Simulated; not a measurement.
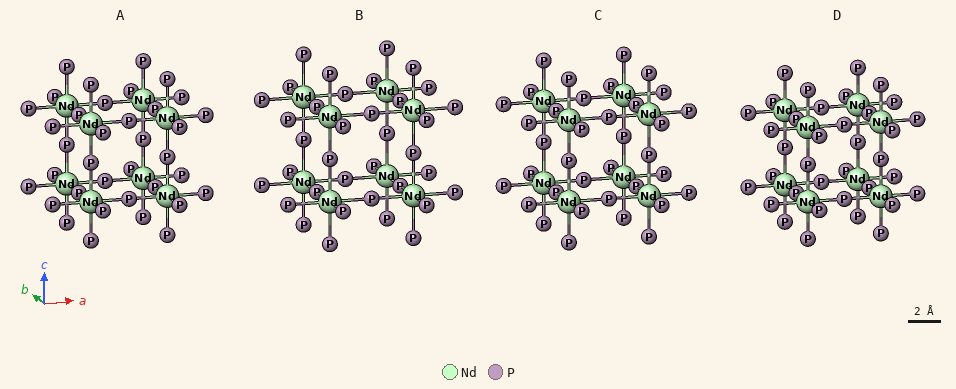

4 geometries from one relaxation of solid NdP3 (a generated structure, set up in Pm-3m) (coarse preliminary run), in shuffled order. Style: ball-and-stick. Shown: the cell of the calculation, slightly off an axis.

Computed with an electronic-structure code, DFT PBE, scalar-relativistic, plane waves, PAW; 4f electrons in the core of a trivalent norm-conserving potential. (plane-wave cutoff 660 eV; k-point mesh 4 × 4 × 4; occupations gaussian; smearing width 0.1 eV; no spin polarisation; cell and atoms relaxed; force threshold 0.04 eV/Å; at most 70 steps)

Question: Put them in the order of the run, from the start to the converged end.

Answer: D, A, C, B. They are steps 0, 1, 2, 5, at +750 meV per atom, +293 meV per atom, +65.5 meV per atom relative to the last. The energy falls by 750 meV per atom in 4 accepted moves (5 points after the start). All forces vanish by symmetry, so only the cell relaxes. Pressure: 24.00 GPa at the start and 0.15 GPa at the end. At 1 point the geometry stayed and the basis and grid were re-selected for the new cell (energy shift of 4.6 meV per atom at most each time). No atom moves by more than 0.005 Å relative to the cell. Cell: a = b = c 4.781 → 5.472 Å (+14.4 %). Volume +49.9 %. Among the contacts that change: Nd–P 2.391 → 2.736 Å. The space group stays Pm-3m (No. 221). The run took 20 s on 1 thread of Arm Neoverse V1 (shared host), peak memory 0.41 GiB.
